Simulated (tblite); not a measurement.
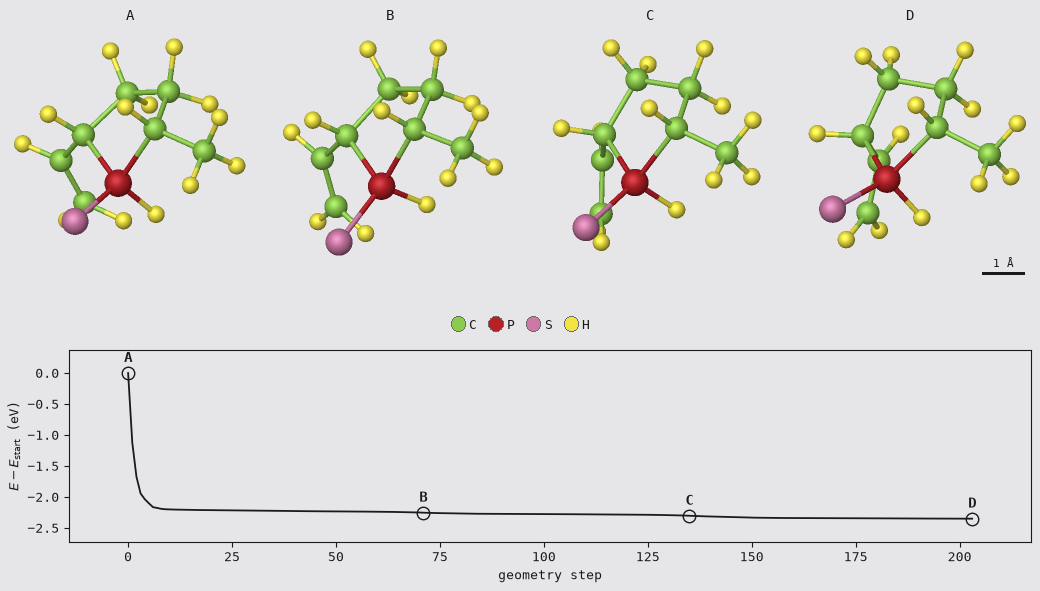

Frames of a relaxation of C7H13PS, marked on the history of the run. Style: ball-and-stick. Shown from a free direction.

Method: GFN2-xTB geometry optimisation, gas phase in tblite. 

**What happens along the run?**

Over 203 geometry steps the energy falls by 2.349 eV. An H atom moves most after the best rigid fit: 2.43 Å. Largest moves by element: H 2.43 Å, C 0.95 Å, S 0.76 Å, P 0.36 Å. Among the contacts that change: P–S 1.696 → 1.929 Å, C–C 1.462 → 1.528 Å, C–P 1.821 → 1.871 Å, C–C 1.451 → 1.498 Å. Among the angles between lasting bonds that change: C–P–H 109.9° → 101.8°, C–C–C 114.9° → 107.6°, C–C–C 113.4° → 106.5°. Among other motions, torsion angles change about C–C by about 90°, C–C by about 65°, C–C by about 50°. From step 0 to 71: an H atom moves most (0.56 Å), energy −2.253 eV. From step 71 to 135: an H atom moves most (1.31 Å), energy −0.051 eV. From step 135 to 203: an H atom moves most (0.96 Å), energy −0.045 eV.

```csv
step,"E − E(0), eV"
0,0.0000
1,-1.1217
2,-1.6708
3,-1.9433
4,-2.0346
5,-2.1020
6,-2.1640
7,-2.1764
8,-2.1910
9,-2.1976
10,-2.2006
20,-2.2115
30,-2.2187
40,-2.2271
51,-2.2323
61,-2.2382
71,-2.2533
81,-2.2676
91,-2.2725
101,-2.2750
112,-2.2802
122,-2.2850
132,-2.2953
142,-2.3177
152,-2.3346
162,-2.3397
173,-2.3436
183,-2.3447
193,-2.3479
203,-2.3494
```
